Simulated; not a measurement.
# SnNH5Cl2O: molecular dynamics (part 1 of 3)

- system: SnNH5Cl2O
- method: RKS revPBE-D4/def2-SVP

It belongs to a series of runs on one base structure; here: dynamics from the highest image of the converged band.

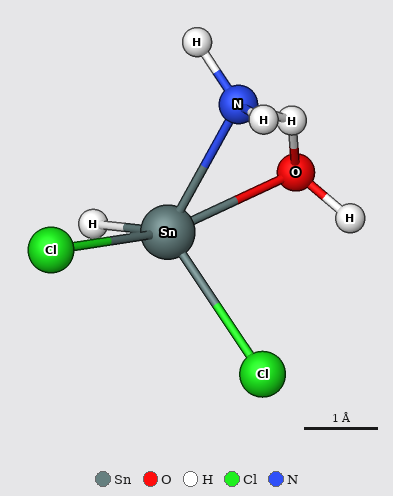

Fig. 1: The input geometry (ball-and-stick view, seen at a tilt). Sticks mark near contacts. Bond lengths as drawn: Cl–Sn 2.39 to 2.42 Å, H–N 1.03 to 1.27 Å, H–O 0.98 to 1.27 Å, H–Sn 1.72 Å, N–Sn 2.21 Å and O–Sn 2.25 Å.

Input file:
```yaml
crystal:
  periodic: [false, false, false]
  atoms:
    - { symbol: Sn, position_ang: [0.284226, 0.14381, -0.009068] }
    - { symbol: O, position_ang: [-0.484799, 0.338831, 2.101661] }
    - { symbol: H, position_ang: [-1.351448, 0.791815, 2.103808] }
    - { symbol: Cl, position_ang: [1.645864, 0.58391, -1.959923] }
    - { symbol: Cl, position_ang: [-1.727081, 1.197724, -0.745201] }
    - { symbol: H, position_ang: [0.407433, -1.56505, 0.127111] }
    - { symbol: "N", position_ang: [1.421654, 1.533393, 1.272348] }
    - { symbol: H, position_ang: [2.393407, 1.266559, 1.481757] }
    - { symbol: H, position_ang: [1.433896, 2.486782, 0.884968] }
    - { symbol: H, position_ang: [0.476144, 1.165024, 2.037837] }
basis:
  gaussian: { orbitals: def2-SVP }
hamiltonian:
  xc: revpbe
  dispersion: d4
md:
  timestep: 0.5
  n_steps: 200
  ensemble: nve
  temperature: 100.0
  initial_velocities: maxwell_boltzmann
  seed: 7422
```

Run on 4 threads of Intel Xeon @ 2.50GHz (Skylake/Cascade Lake), 12 GiB of memory available, shared host.

Command:
```bash
dft run input.yaml --threads 4 --pin off --max-ram 5120MiB --backend cpu --events-out ev --progress --plain --runs-dir out
```

The program's output:
```
Engine: dft, x86_64-unknown-linux-gnu
Functional definition: revPBE
  parameter kappa = 1.245
  parameter beta = 0.06672455060314922
  exchange = pbe_x(kappa = kappa, mu = beta*pi^2/3)
  correlation = pbe_c(beta = beta)
1286 factors; their error is unknown
mean field evaluation 1: about -34471.7874 eV, gradient 7.4e1 eV
mean field evaluation 2: about -34362.8214 eV, gradient 2.0e2 eV
mean field evaluation 4: about -34481.5270 eV, gradient 2.0e1 eV
mean field evaluation 8: about -34482.3891 eV, gradient 1.2e-1 eV
mean field evaluation 16: about -34482.3416 eV, gradient 2.1e-3 eV
mean field -34482.34163817 eV, -1267.2026822321 hartree, gradient 1.2e-5 eV, S^2 0.000000; 0 other end points of the search recorded, 0 dependent functions left out
the calculation of the forces begins
reference -34482.34168699 eV, -1267.2026840263 hartree; 38, 38 occupied and 77, 77 virtual orbitals, 1286 factors
md step     0: t =     0.00 fs  T =   100.0 K  F+E_penalty+E_count = -34483.03593526 eV  E_kin = 0.103408 eV  conserved = -34482.93252726 eV  (30 SCF iters)
these checks for a lower state are left out or cut short: starts, cluster_reference, orbital_swaps, neighbouring_geometries, increment
1286 factors; their error is unknown
mean field -34482.33989301 eV, -1267.2026180987 hartree, gradient 1.2e-5 eV, S^2 0.000000; 0 other end points of the search recorded, 0 dependent functions left out
the calculation of the forces begins
reference -34482.33994187 eV, -1267.2026198943 hartree; 38, 38 occupied and 77, 77 virtual orbitals, 1286 factors
md step     1: t =     0.50 fs  T =    98.1 K  F+E_penalty+E_count = -34483.03384986 eV  E_kin = 0.101392 eV  conserved = -34482.93245826 eV  (32 SCF iters)
[... from here on the SCF iterations and repeated set-up lines of each step are left out, up to the last step ...]
md step     2: t =     1.00 fs  T =    93.0 K  F+E_penalty+E_count = -34483.02851040 eV  E_kin = 0.096198 eV  conserved = -34482.93231245 eV  (31 SCF iters)
md step     3: t =     1.50 fs  T =    87.0 K  F+E_penalty+E_count = -34483.02214802 eV  E_kin = 0.089997 eV  conserved = -34482.93215120 eV  (31 SCF iters)
md step     4: t =     2.00 fs  T =    82.4 K  F+E_penalty+E_count = -34483.01726156 eV  E_kin = 0.085226 eV  conserved = -34482.93203537 eV  (31 SCF iters)
md step     5: t =     2.50 fs  T =    80.9 K  F+E_penalty+E_count = -34483.01565940 eV  E_kin = 0.083655 eV  conserved = -34482.93200478 eV  (31 SCF iters)
md step     6: t =     3.00 fs  T =    82.9 K  F+E_penalty+E_count = -34483.01782410 eV  E_kin = 0.085757 eV  conserved = -34482.93206720 eV  (31 SCF iters)
md step     7: t =     3.50 fs  T =    87.6 K  F+E_penalty+E_count = -34483.02278514 eV  E_kin = 0.090588 eV  conserved = -34482.93219753 eV  (31 SCF iters)
md step     8: t =     4.00 fs  T =    93.0 K  F+E_penalty+E_count = -34483.02851206 eV  E_kin = 0.096164 eV  conserved = -34482.93234769 eV  (32 SCF iters)
md step     9: t =     4.50 fs  T =    96.9 K  F+E_penalty+E_count = -34483.03267973 eV  E_kin = 0.100219 eV  conserved = -34482.93246078 eV  (32 SCF iters)
md step    10: t =     5.00 fs  T =    97.7 K  F+E_penalty+E_count = -34483.03356672 eV  E_kin = 0.101078 eV  conserved = -34482.93248897 eV  (32 SCF iters)
md step    11: t =     5.50 fs  T =    95.1 K  F+E_penalty+E_count = -34483.03080006 eV  E_kin = 0.098388 eV  conserved = -34482.93241195 eV  (32 SCF iters)
md step    12: t =     6.00 fs  T =    90.3 K  F+E_penalty+E_count = -34483.02565242 eV  E_kin = 0.093400 eV  conserved = -34482.93225226 eV  (32 SCF iters)
md step    13: t =     6.50 fs  T =    85.7 K  F+E_penalty+E_count = -34483.02066280 eV  E_kin = 0.088587 eV  conserved = -34482.93207622 eV  (32 SCF iters)
md step    14: t =     7.00 fs  T =    83.8 K  F+E_penalty+E_count = -34483.01858948 eV  E_kin = 0.086620 eV  conserved = -34482.93196976 eV  (32 SCF iters)
md step    15: t =     7.50 fs  T =    86.2 K  F+E_penalty+E_count = -34483.02109494 eV  E_kin = 0.089104 eV  conserved = -34482.93199127 eV  (32 SCF iters)
md step    16: t =     8.00 fs  T =    92.6 K  F+E_penalty+E_count = -34483.02786633 eV  E_kin = 0.095732 eV  conserved = -34482.93213407 eV  (32 SCF iters)
md step    17: t =     8.50 fs  T =   101.0 K  F+E_penalty+E_count = -34483.03672423 eV  E_kin = 0.104396 eV  conserved = -34482.93232824 eV  (32 SCF iters)
md step    18: t =     9.00 fs  T =   108.5 K  F+E_penalty+E_count = -34483.04468296 eV  E_kin = 0.112199 eV  conserved = -34482.93248388 eV  (29 SCF iters)
md step    19: t =     9.50 fs  T =   112.9 K  F+E_penalty+E_count = -34483.04933495 eV  E_kin = 0.116796 eV  conserved = -34482.93253936 eV  (32 SCF iters)
md step    20: t =    10.00 fs  T =   113.5 K  F+E_penalty+E_count = -34483.04982225 eV  E_kin = 0.117337 eV  conserved = -34482.93248476 eV  (32 SCF iters)
md step    21: t =    10.50 fs  T =   110.9 K  F+E_penalty+E_count = -34483.04700975 eV  E_kin = 0.114652 eV  conserved = -34482.93235774 eV  (32 SCF iters)
md step    22: t =    11.00 fs  T =   107.1 K  F+E_penalty+E_count = -34483.04292763 eV  E_kin = 0.110711 eV  conserved = -34482.93221700 eV  (31 SCF iters)
md step    23: t =    11.50 fs  T =   104.2 K  F+E_penalty+E_count = -34483.03985636 eV  E_kin = 0.107739 eV  conserved = -34482.93211689 eV  (32 SCF iters)
md step    24: t =    12.00 fs  T =   103.8 K  F+E_penalty+E_count = -34483.03946733 eV  E_kin = 0.107380 eV  conserved = -34482.93208752 eV  (31 SCF iters)
md step    25: t =    12.50 fs  T =   106.6 K  F+E_penalty+E_count = -34483.04232797 eV  E_kin = 0.110199 eV  conserved = -34482.93212893 eV  (31 SCF iters)
md step    26: t =    13.00 fs  T =   111.8 K  F+E_penalty+E_count = -34483.04787641 eV  E_kin = 0.115659 eV  conserved = -34482.93221762 eV  (32 SCF iters)
md step    27: t =    13.50 fs  T =   118.4 K  F+E_penalty+E_count = -34483.05477947 eV  E_kin = 0.122461 eV  conserved = -34482.93231865 eV  (31 SCF iters)
md step    28: t =    14.00 fs  T =   124.8 K  F+E_penalty+E_count = -34483.06148668 eV  E_kin = 0.129089 eV  conserved = -34482.93239738 eV  (31 SCF iters)
md step    29: t =    14.50 fs  T =   129.9 K  F+E_penalty+E_count = -34483.06679557 eV  E_kin = 0.134369 eV  conserved = -34482.93242618 eV  (31 SCF iters)
md step    30: t =    15.00 fs  T =   133.4 K  F+E_penalty+E_count = -34483.07029630 eV  E_kin = 0.137904 eV  conserved = -34482.93239186 eV  (31 SCF iters)
md step    31: t =    15.50 fs  T =   135.6 K  F+E_penalty+E_count = -34483.07256858 eV  E_kin = 0.140263 eV  conserved = -34482.93230517 eV  (31 SCF iters)
md step    32: t =    16.00 fs  T =   138.1 K  F+E_penalty+E_count = -34483.07498886 eV  E_kin = 0.142783 eV  conserved = -34482.93220606 eV  (31 SCF iters)
md step    33: t =    16.50 fs  T =   142.1 K  F+E_penalty+E_count = -34483.07909260 eV  E_kin = 0.146941 eV  conserved = -34482.93215144 eV  (30 SCF iters)
md step    34: t =    17.00 fs  T =   148.5 K  F+E_penalty+E_count = -34483.08570306 eV  E_kin = 0.153521 eV  conserved = -34482.93218222 eV  (30 SCF iters)
md step    35: t =    17.50 fs  T =   156.7 K  F+E_penalty+E_count = -34483.09432007 eV  E_kin = 0.162028 eV  conserved = -34482.93229239 eV  (31 SCF iters)
md step    36: t =    18.00 fs  T =   165.2 K  F+E_penalty+E_count = -34483.10322535 eV  E_kin = 0.170799 eV  conserved = -34482.93242679 eV  (30 SCF iters)
md step    37: t =    18.50 fs  T =   172.0 K  F+E_penalty+E_count = -34483.11032566 eV  E_kin = 0.177812 eV  conserved = -34482.93251337 eV  (30 SCF iters, 3 dispersion substeps)
md step    38: t =    19.00 fs  T =   175.8 K  F+E_penalty+E_count = -34483.11425281 eV  E_kin = 0.181748 eV  conserved = -34482.93250506 eV  (30 SCF iters, 3 dispersion substeps)
md step    39: t =    19.50 fs  T =   176.7 K  F+E_penalty+E_count = -34483.11509459 eV  E_kin = 0.182692 eV  conserved = -34482.93240217 eV  (30 SCF iters, 3 dispersion substeps)
md step    40: t =    20.00 fs  T =   176.2 K  F+E_penalty+E_count = -34483.11440796 eV  E_kin = 0.182161 eV  conserved = -34482.93224702 eV  (30 SCF iters, 3 dispersion substeps)
md step    41: t =    20.50 fs  T =   176.5 K  F+E_penalty+E_count = -34483.11457788 eV  E_kin = 0.182476 eV  conserved = -34482.93210155 eV  (30 SCF iters, 3 dispersion substeps)
md step    42: t =    21.00 fs  T =   179.7 K  F+E_penalty+E_count = -34483.11785850 eV  E_kin = 0.185837 eV  conserved = -34482.93202199 eV  (30 SCF iters, 3 dispersion substeps)
md step    43: t =    21.50 fs  T =   187.1 K  F+E_penalty+E_count = -34483.12549377 eV  E_kin = 0.193454 eV  conserved = -34482.93203973 eV  (30 SCF iters, 3 dispersion substeps)
md step    44: t =    22.00 fs  T =   198.3 K  F+E_penalty+E_count = -34483.13722025 eV  E_kin = 0.205067 eV  conserved = -34482.93215293 eV  (30 SCF iters, 3 dispersion substeps)
md step    45: t =    22.50 fs  T =   211.7 K  F+E_penalty+E_count = -34483.15128806 eV  E_kin = 0.218958 eV  conserved = -34482.93232978 eV  (30 SCF iters, 3 dispersion substeps)
md step    46: t =    23.00 fs  T =   224.8 K  F+E_penalty+E_count = -34483.16496577 eV  E_kin = 0.232449 eV  conserved = -34482.93251719 eV  (30 SCF iters, 3 dispersion substeps)
md step    47: t =    23.50 fs  T =   234.7 K  F+E_penalty+E_count = -34483.17538243 eV  E_kin = 0.242729 eV  conserved = -34482.93265390 eV  (30 SCF iters, 3 dispersion substeps)
md step    48: t =    24.00 fs  T =   239.6 K  F+E_penalty+E_count = -34483.18049223 eV  E_kin = 0.247806 eV  conserved = -34482.93268660 eV  (31 SCF iters, 3 dispersion substeps)
md step    49: t =    24.50 fs  T =   239.2 K  F+E_penalty+E_count = -34483.17989672 eV  E_kin = 0.247307 eV  conserved = -34482.93258969 eV  (31 SCF iters, 3 dispersion substeps)
md step    50: t =    25.00 fs  T =   234.8 K  F+E_penalty+E_count = -34483.17520973 eV  E_kin = 0.242824 eV  conserved = -34482.93238557 eV  (30 SCF iters, 3 dispersion substeps)
md step    51: t =    25.50 fs  T =   229.7 K  F+E_penalty+E_count = -34483.16967261 eV  E_kin = 0.237523 eV  conserved = -34482.93214943 eV  (29 SCF iters, 3 dispersion substeps)
md step    52: t =    26.00 fs  T =   227.2 K  F+E_penalty+E_count = -34483.16696686 eV  E_kin = 0.234981 eV  conserved = -34482.93198585 eV  (29 SCF iters, 3 dispersion substeps)
md step    53: t =    26.50 fs  T =   229.8 K  F+E_penalty+E_count = -34483.16961441 eV  E_kin = 0.237638 eV  conserved = -34482.93197601 eV  (29 SCF iters, 3 dispersion substeps)
md step    54: t =    27.00 fs  T =   237.5 K  F+E_penalty+E_count = -34483.17775606 eV  E_kin = 0.245628 eV  conserved = -34482.93212835 eV  (29 SCF iters, 3 dispersion substeps)
md step    55: t =    27.50 fs  T =   248.2 K  F+E_penalty+E_count = -34483.18903388 eV  E_kin = 0.256664 eV  conserved = -34482.93236995 eV  (29 SCF iters, 3 dispersion substeps)
md step    56: t =    28.00 fs  T =   258.3 K  F+E_penalty+E_count = -34483.19969334 eV  E_kin = 0.267104 eV  conserved = -34482.93258900 eV  (29 SCF iters, 3 dispersion substeps)
md step    57: t =    28.50 fs  T =   264.6 K  F+E_penalty+E_count = -34483.20628699 eV  E_kin = 0.273592 eV  conserved = -34482.93269542 eV  (29 SCF iters, 3 dispersion substeps)
md step    58: t =    29.00 fs  T =   265.4 K  F+E_penalty+E_count = -34483.20707860 eV  E_kin = 0.274421 eV  conserved = -34482.93265794 eV  (30 SCF iters, 3 dispersion substeps)
md step    59: t =    29.50 fs  T =   261.2 K  F+E_penalty+E_count = -34483.20255828 eV  E_kin = 0.270052 eV  conserved = -34482.93250634 eV  (30 SCF iters, 3 dispersion substeps)
md step    60: t =    30.00 fs  T =   254.1 K  F+E_penalty+E_count = -34483.19502011 eV  E_kin = 0.262715 eV  conserved = -34482.93230541 eV  (30 SCF iters, 3 dispersion substeps)
md step    61: t =    30.50 fs  T =   247.0 K  F+E_penalty+E_count = -34483.18756685 eV  E_kin = 0.255441 eV  conserved = -34482.93212572 eV  (30 SCF iters, 3 dispersion substeps)
md step    62: t =    31.00 fs  T =   242.7 K  F+E_penalty+E_count = -34483.18300767 eV  E_kin = 0.250988 eV  conserved = -34482.93201936 eV  (30 SCF iters, 3 dispersion substeps)
md step    63: t =    31.50 fs  T =   242.7 K  F+E_penalty+E_count = -34483.18302378 eV  E_kin = 0.251014 eV  conserved = -34482.93200952 eV  (30 SCF iters, 3 dispersion substeps)
md step    64: t =    32.00 fs  T =   247.3 K  F+E_penalty+E_count = -34483.18778239 eV  E_kin = 0.255691 eV  conserved = -34482.93209151 eV  (30 SCF iters, 3 dispersion substeps)
md step    65: t =    32.50 fs  T =   255.1 K  F+E_penalty+E_count = -34483.19600019 eV  E_kin = 0.263760 eV  conserved = -34482.93223974 eV  (30 SCF iters, 3 dispersion substeps)
md step    66: t =    33.00 fs  T =   263.9 K  F+E_penalty+E_count = -34483.20535275 eV  E_kin = 0.272937 eV  conserved = -34482.93241533 eV  (30 SCF iters, 3 dispersion substeps)
md step    67: t =    33.50 fs  T =   271.3 K  F+E_penalty+E_count = -34483.21310977 eV  E_kin = 0.280539 eV  conserved = -34482.93257106 eV  (30 SCF iters, 3 dispersion substeps)
md step    68: t =    34.00 fs  T =   274.9 K  F+E_penalty+E_count = -34483.21690233 eV  E_kin = 0.284245 eV  conserved = -34482.93265695 eV  (29 SCF iters, 3 dispersion substeps)
md step    69: t =    34.50 fs  T =   273.6 K  F+E_penalty+E_count = -34483.21551024 eV  E_kin = 0.282877 eV  conserved = -34482.93263341 eV  (30 SCF iters, 3 dispersion substeps)
md step    70: t =    35.00 fs  T =   267.8 K  F+E_penalty+E_count = -34483.20945553 eV  E_kin = 0.276964 eV  conserved = -34482.93249179 eV  (29 SCF iters, 3 dispersion substeps)
md step    71: t =    35.50 fs  T =   260.0 K  F+E_penalty+E_count = -34483.20108506 eV  E_kin = 0.268812 eV  conserved = -34482.93227348 eV  (29 SCF iters, 3 dispersion substeps)
md step    72: t =    36.00 fs  T =   253.2 K  F+E_penalty+E_count = -34483.19387969 eV  E_kin = 0.261812 eV  conserved = -34482.93206721 eV  (29 SCF iters, 3 dispersion substeps)
md step    73: t =    36.50 fs  T =   250.6 K  F+E_penalty+E_count = -34483.19106830 eV  E_kin = 0.259096 eV  conserved = -34482.93197202 eV  (29 SCF iters, 3 dispersion substeps)
md step    74: t =    37.00 fs  T =   253.4 K  F+E_penalty+E_count = -34483.19412355 eV  E_kin = 0.262083 eV  conserved = -34482.93204082 eV  (29 SCF iters, 3 dispersion substeps)
md step    75: t =    37.50 fs  T =   260.8 K  F+E_penalty+E_count = -34483.20197937 eV  E_kin = 0.269736 eV  conserved = -34482.93224344 eV  (29 SCF iters, 3 dispersion substeps)
md step    76: t =    38.00 fs  T =   269.8 K  F+E_penalty+E_count = -34483.21150187 eV  E_kin = 0.279021 eV  conserved = -34482.93248100 eV  (29 SCF iters, 3 dispersion substeps)
md step    77: t =    38.50 fs  T =   276.9 K  F+E_penalty+E_count = -34483.21899141 eV  E_kin = 0.286347 eV  conserved = -34482.93264404 eV  (29 SCF iters, 3 dispersion substeps)
md step    78: t =    39.00 fs  T =   279.7 K  F+E_penalty+E_count = -34483.22186217 eV  E_kin = 0.289192 eV  conserved = -34482.93267003 eV  (29 SCF iters, 3 dispersion substeps)
md step    79: t =    39.50 fs  T =   277.6 K  F+E_penalty+E_count = -34483.21962561 eV  E_kin = 0.287060 eV  conserved = -34482.93256574 eV  (30 SCF iters, 3 dispersion substeps)
md step    80: t =    40.00 fs  T =   272.2 K  F+E_penalty+E_count = -34483.21381853 eV  E_kin = 0.281428 eV  conserved = -34482.93239055 eV  (30 SCF iters, 3 dispersion substeps)
md step    81: t =    40.50 fs  T =   265.8 K  F+E_penalty+E_count = -34483.20711731 eV  E_kin = 0.274899 eV  conserved = -34482.93221837 eV  (30 SCF iters, 3 dispersion substeps)
md step    82: t =    41.00 fs  T =   261.2 K  F+E_penalty+E_count = -34483.20219663 eV  E_kin = 0.270091 eV  conserved = -34482.93210571 eV  (30 SCF iters, 3 dispersion substeps)
md step    83: t =    41.50 fs  T =   259.9 K  F+E_penalty+E_count = -34483.20082733 eV  E_kin = 0.268749 eV  conserved = -34482.93207865 eV  (29 SCF iters, 3 dispersion substeps)
md step    84: t =    42.00 fs  T =   262.4 K  F+E_penalty+E_count = -34483.20344124 eV  E_kin = 0.271306 eV  conserved = -34482.93213512 eV  (29 SCF iters, 3 dispersion substeps)
md step    85: t =    42.50 fs  T =   267.8 K  F+E_penalty+E_count = -34483.20914285 eV  E_kin = 0.276888 eV  conserved = -34482.93225461 eV  (29 SCF iters, 3 dispersion substeps)
md step    86: t =    43.00 fs  T =   274.3 K  F+E_penalty+E_count = -34483.21603549 eV  E_kin = 0.283630 eV  conserved = -34482.93240526 eV  (29 SCF iters, 3 dispersion substeps)
md step    87: t =    43.50 fs  T =   279.7 K  F+E_penalty+E_count = -34483.22175054 eV  E_kin = 0.289205 eV  conserved = -34482.93254565 eV  (29 SCF iters, 3 dispersion substeps)
md step    88: t =    44.00 fs  T =   281.9 K  F+E_penalty+E_count = -34483.22411804 eV  E_kin = 0.291487 eV  conserved = -34482.93263091 eV  (30 SCF iters, 3 dispersion substeps)
md step    89: t =    44.50 fs  T =   279.7 K  F+E_penalty+E_count = -34483.22188044 eV  E_kin = 0.289257 eV  conserved = -34482.93262378 eV  (29 SCF iters, 3 dispersion substeps)
md step    90: t =    45.00 fs  T =   273.4 K  F+E_penalty+E_count = -34483.21525707 eV  E_kin = 0.282743 eV  conserved = -34482.93251396 eV  (29 SCF iters, 3 dispersion substeps)
md step    91: t =    45.50 fs  T =   264.7 K  F+E_penalty+E_count = -34483.20607277 eV  E_kin = 0.273740 eV  conserved = -34482.93233229 eV  (29 SCF iters, 3 dispersion substeps)
md step    92: t =    46.00 fs  T =   256.3 K  F+E_penalty+E_count = -34483.19723207 eV  E_kin = 0.265080 eV  conserved = -34482.93215178 eV  (30 SCF iters, 3 dispersion substeps)
md step    93: t =    46.50 fs  T =   251.0 K  F+E_penalty+E_count = -34483.19157220 eV  E_kin = 0.259513 eV  conserved = -34482.93205939 eV  (30 SCF iters, 3 dispersion substeps)
md step    94: t =    47.00 fs  T =   249.9 K  F+E_penalty+E_count = -34483.19052992 eV  E_kin = 0.258420 eV  conserved = -34482.93210943 eV  (30 SCF iters, 3 dispersion substeps)
md step    95: t =    47.50 fs  T =   252.4 K  F+E_penalty+E_count = -34483.19333391 eV  E_kin = 0.261050 eV  conserved = -34482.93228349 eV  (29 SCF iters, 3 dispersion substeps)
md step    96: t =    48.00 fs  T =   256.1 K  F+E_penalty+E_count = -34483.19730787 eV  E_kin = 0.264816 eV  conserved = -34482.93249145 eV  (29 SCF iters, 3 dispersion substeps)
md step    97: t =    48.50 fs  T =   257.8 K  F+E_penalty+E_count = -34483.19924003 eV  E_kin = 0.266616 eV  conserved = -34482.93262449 eV  (29 SCF iters, 3 dispersion substeps)
md step    98: t =    49.00 fs  T =   255.7 K  F+E_penalty+E_count = -34483.19703294 eV  E_kin = 0.264412 eV  conserved = -34482.93262136 eV  (29 SCF iters, 3 dispersion substeps)
md step    99: t =    49.50 fs  T =   249.7 K  F+E_penalty+E_count = -34483.19065575 eV  E_kin = 0.258159 eV  conserved = -34482.93249677 eV  (29 SCF iters, 3 dispersion substeps)
md step   100: t =    50.00 fs  T =   241.4 K  F+E_penalty+E_count = -34483.18195609 eV  E_kin = 0.249637 eV  conserved = -34482.93231912 eV  (30 SCF iters, 3 dispersion substeps)
md step   101: t =    50.50 fs  T =   233.5 K  F+E_penalty+E_count = -34483.17363899 eV  E_kin = 0.241474 eV  conserved = -34482.93216538 eV  (29 SCF iters, 3 dispersion substeps)
md step   102: t =    51.00 fs  T =   228.2 K  F+E_penalty+E_count = -34483.16808405 eV  E_kin = 0.235998 eV  conserved = -34482.93208588 eV  (29 SCF iters, 3 dispersion substeps)
md step   103: t =    51.50 fs  T =   226.7 K  F+E_penalty+E_count = -34483.16653302 eV  E_kin = 0.234436 eV  conserved = -34482.93209717 eV  (29 SCF iters, 3 dispersion substeps)
md step   104: t =    52.00 fs  T =   228.8 K  F+E_penalty+E_count = -34483.16880650 eV  E_kin = 0.236618 eV  conserved = -34482.93218827 eV  (29 SCF iters, 3 dispersion substeps)
```

The revPBE-D4/def2-SVP dynamics run behind this (10 atoms in its input) took 5.2 min of wall time on 4 threads of Intel Xeon Platinum 8259CL (Skylake/Cascade Lake). The machine was shared with other jobs. The program was a development build.
